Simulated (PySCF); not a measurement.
Excited-state calculation, with input and output: C₇H₄F₂O

System: C₇H₄F₂O.
Method: TDDFT PBE0/def2-SVPD, vertical, gas phase, core orbitals frozen in the response (PySCF 2.14.0).

The geometry comes from this level: GFN2-xTB.

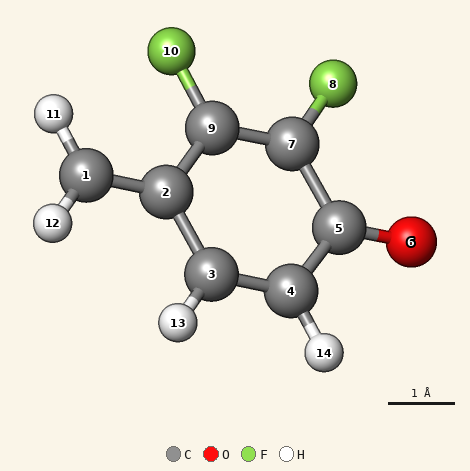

**Figure 1.** The input geometry (ball-and-stick view, seen at a tilt; atoms are numbered from 1 in the order of the input). Bond lengths as drawn: C–C 1.34 to 1.48 Å, C–F 1.34 Å, C–H 1.08 Å and C–O 1.21 Å.

### Summary

| quantity | value |
| --- | --- |
| outcome | converged |
| total energy | −543.049061 hartree |
| HOMO | −7.67 eV |
| LUMO | −3.21 eV |
| dipole moment | 5.59 D |
| mean polarisability | 92.98 a.u. |
| lowest singlet excitation | 3.14 eV |
| hardware | 1 CPU thread, shared host |
| wall time | 57 s |
| peak memory | 1.1 GiB |

### Input
```
{"job": {"kind": "uv", "xc": "PBE0", "basis": "def2-SVPD", "nstates": 6, "ntriplets": 2}, "charge": 0, "multiplicity": 1}
C      2.300737     0.069660    -0.066507
C      0.957296     0.005771    -0.028902
C      0.237141    -1.250210    -0.063027
C     -1.099326    -1.314525    -0.028758
C     -1.952202    -0.123966     0.049315
O     -3.164670    -0.170833     0.081276
C     -1.204690     1.150888     0.085349
F     -1.933475     2.271065     0.157847
C      0.140114     1.201780     0.048498
F      0.786562     2.378134     0.082669
H      2.820795     1.011891    -0.041422
H      2.898718    -0.822902    -0.123233
H      0.834325    -2.148577    -0.119143
H     -1.622001    -2.258649    -0.056127
```

The first line tells a small driver script what to run in PySCF; the rest is the geometry in Å.

Run as:
```bash
OMP_NUM_THREADS=1 python <driver script> task.json out
```

### Output
```
coarse grid: 13344 points
cycle   1  E = -542.7843079789  dE =  1.886e+00  |g| = 9.271e-01  |ddm| = 8.387e+00
cycle   2  E = -540.2933280003  dE =  2.491e+00  |g| = 2.810e+00  |ddm| = 4.336e+00
cycle   3  E = -542.8175626217  dE = -2.524e+00  |g| = 6.899e-01  |ddm| = 3.840e+00
cycle   4  E = -542.9560093770  dE = -1.384e-01  |g| = 1.907e-01  |ddm| = 1.543e+00
cycle   5  E = -542.9592452405  dE = -3.236e-03  |g| = 1.488e-01  |ddm| = 7.587e-01
cycle   6  E = -542.9649934085  dE = -5.748e-03  |g| = 3.335e-02  |ddm| = 3.252e-01
cycle   7  E = -542.9652744020  dE = -2.810e-04  |g| = 1.182e-02  |ddm| = 7.655e-02
cycle   8  E = -542.9653032212  dE = -2.882e-05  |g| = 3.247e-03  |ddm| = 2.720e-02
cycle   9  E = -542.9653058855  dE = -2.664e-06  |g| = 1.130e-03  |ddm| = 1.210e-02
final grid: 134360 points
cycle  10  E = -543.0490335269  dE = -3.015e-05  |g| = 1.143e-02  |ddm| = 2.611e-01
cycle  11  E = -543.0489410933  dE =  9.243e-05  |g| = 2.395e-02  |ddm| = 5.590e-02
cycle  12  E = -543.0490597135  dE = -1.186e-04  |g| = 2.520e-03  |ddm| = 3.761e-02
cycle  13  E = -543.0490611643  dE = -1.451e-06  |g| = 6.689e-04  |ddm| = 5.623e-03
cycle  14  E = -543.0490612483  dE = -8.403e-08  |g| = 2.281e-04  |ddm| = 1.581e-03
cycle  15  E = -543.0490612622  dE = -1.386e-08  |g| = 1.021e-04  |ddm| = 6.201e-04
cycle  16  E = -543.0490612649  dE = -2.763e-09  |g| = 1.438e-05  |ddm| = 2.175e-04
cycle  17  E = -543.0490612650  dE = -4.638e-11  |g| = 6.440e-06  |ddm| = 6.551e-05
```

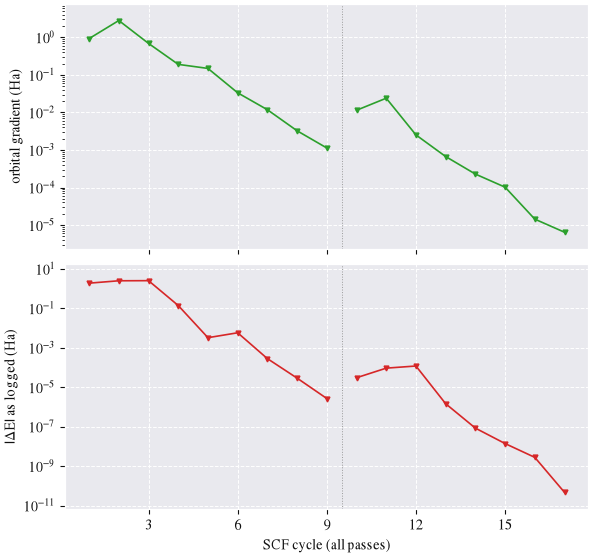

**Figure 2.** Convergence of the self-consistent field: orbital gradient and size of the energy change against the SCF cycle. The dotted line marks the change from a coarse to the final integration grid. The first 9 cycles use a coarse grid, the final grid takes over at cycle 10, and the field converges after 17 cycles in all.

```
converged SCF energy = -543.0490612650

Static polarisability (au): isotropic 92.981, principal 48.277 79.970 150.697

Singlet excitations
state   eV       nm        f      main configurations
  1   3.1383    395.1   0.00001   H-1->L 0.97
  2   3.8657    320.7   0.03504   H-2->L 0.68, H->L 0.31
  3   4.6198    268.4   0.49025   H->L 0.63, H-2->L 0.31
  4   6.0063    206.4   0.00002   H-1->L+1 0.97
  5   6.0536    204.8   0.03497   H->L+1 0.92
  6   6.4128    193.3   0.00041   H-4->L 0.88

Triplet excitations (Tamm-Dancoff, eV): 2.2312 2.6931
```

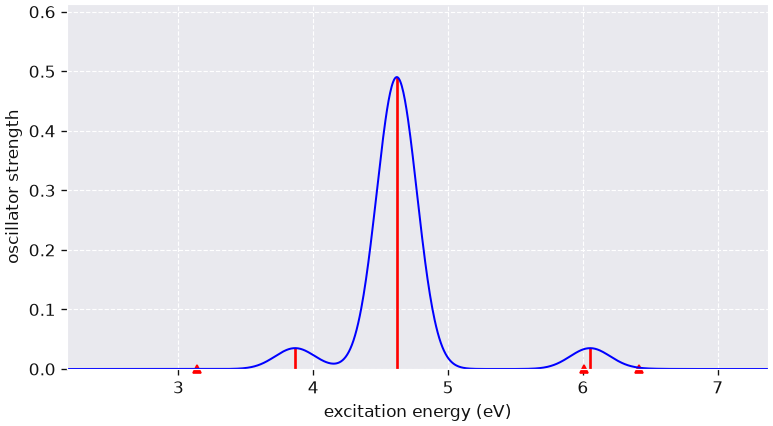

**Figure 3.** Computed excitations as sticks (degenerate states added up, dark ones marked on the axis), with a Gaussian envelope of 0.35 eV full width at half maximum, scaled to the tallest. Of the 6 states the lowest lies at 3.14 eV (f = 0.000); the strongest line is at 4.62 eV, or 268 nm (f = 0.490).

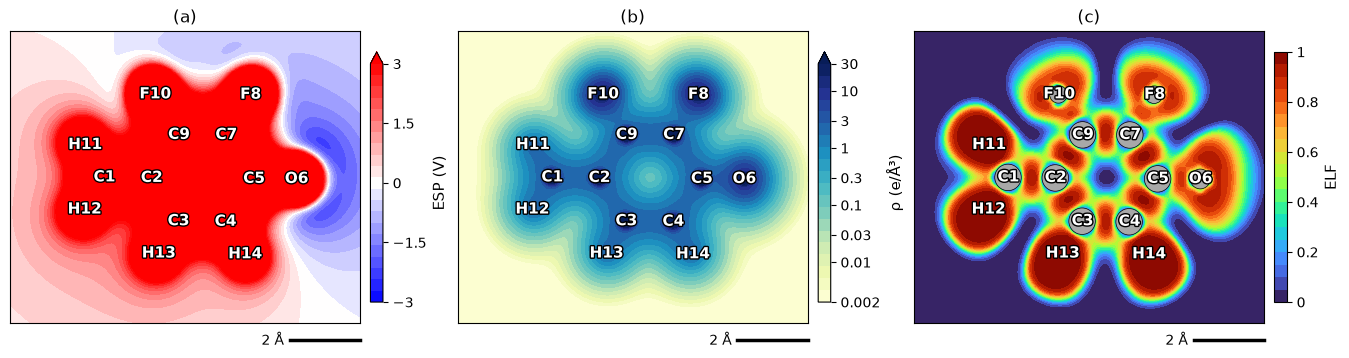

**Figure 4.** (a) electrostatic potential; (b) electron density; (c) ELF on the molecular plane. Grey discs, where drawn, cover atomic cores. C–O (1.21 Å): ρ is about 3.3 e/Å³ halfway; the ELF peaks at about 0.90 between the atoms (a multiple bond by its length, whose ELF region spreads away from the axis). C–C (1.45 Å): ρ at the midpoint is about 1.9 e/Å³; the ELF peaks at about 0.95 between the atoms (a shared electron pair).

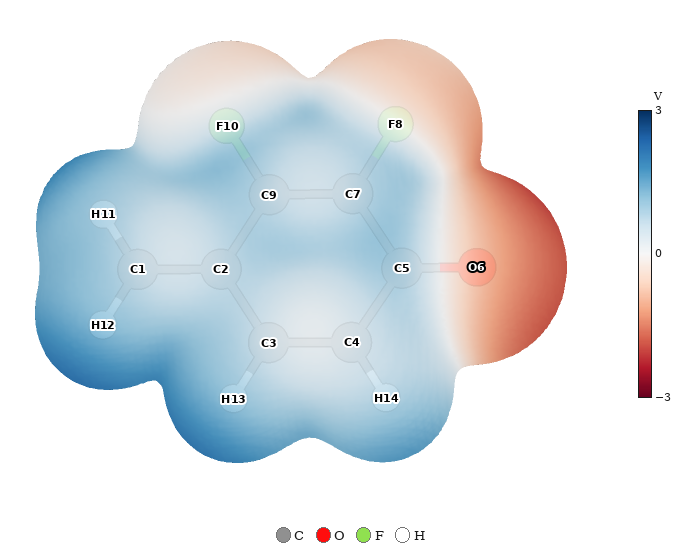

**Figure 5.** The electrostatic potential painted on the density surface at 0.004 e/bohr³, seen at a tilt; the colour scale runs from red (negative) to blue (positive). Its dipole moment is 5.59 D.

Hardware: one thread of Arm Neoverse V2. The machine was shared with other jobs.
